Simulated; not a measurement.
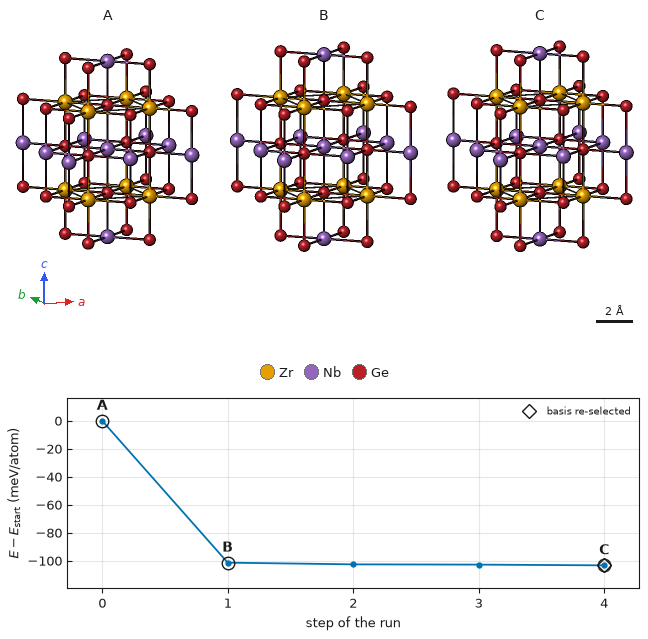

Frames of a relaxation of crystalline ZrNbGe2 (a generated structure, set up in P4/mmm) (coarse preliminary run), marked on the history of the run. Style: ball-and-stick. Shown: the cell of the calculation, slightly off an axis.

Computed with DFT PBE, scalar-relativistic, plane waves, PAW. Settings: plane-wave cutoff 420 eV; k-point mesh 6 × 6 × 4; occupations gaussian; smearing width 0.1 eV; no spin polarisation; cell and atoms relaxed; force threshold 0.04 eV/Å; at most 70 steps.

What happens along the run?

Answer. The energy falls by 103 meV per atom in 3 accepted moves (4 points after the start). All forces vanish by symmetry, so only the cell relaxes. The pressure goes from 16.38 to 0.04 GPa. The SCF was repeated once at an unchanged geometry on a basis and grid sized afresh for the cell, which shifted the energy by 0.5 meV per atom at most. The atoms keep their places relative to the cell (all moves are under 0.005 Å). The volume changes by +10.8 %, with a = b 3.717 → 3.806 Å (+2.4 %), c 5.041 → 5.328 Å (+5.7 %). Near-neighbour distances that change, for instance: Ge–Zr 2.520 → 2.664 Å, Ge–Nb 2.520 → 2.664 Å, Ge–Nb 2.629 → 2.691 Å, Ge–Zr 2.629 → 2.691 Å. The space group stays P4/mmm (No. 123). Cost: 45 s on 1 thread of Intel(R) Xeon(R) Processor @ 2.50GHz (Skylake/Cascade Lake), with other jobs on the host, peak memory 0.43 GiB. Energy changes below include the shifts from bases selected anew. From step 0 to 1: volume +10.5 %, energy −101 meV per atom. From step 1 to 4: volume +0.3 %, energy −1.9 meV per atom.
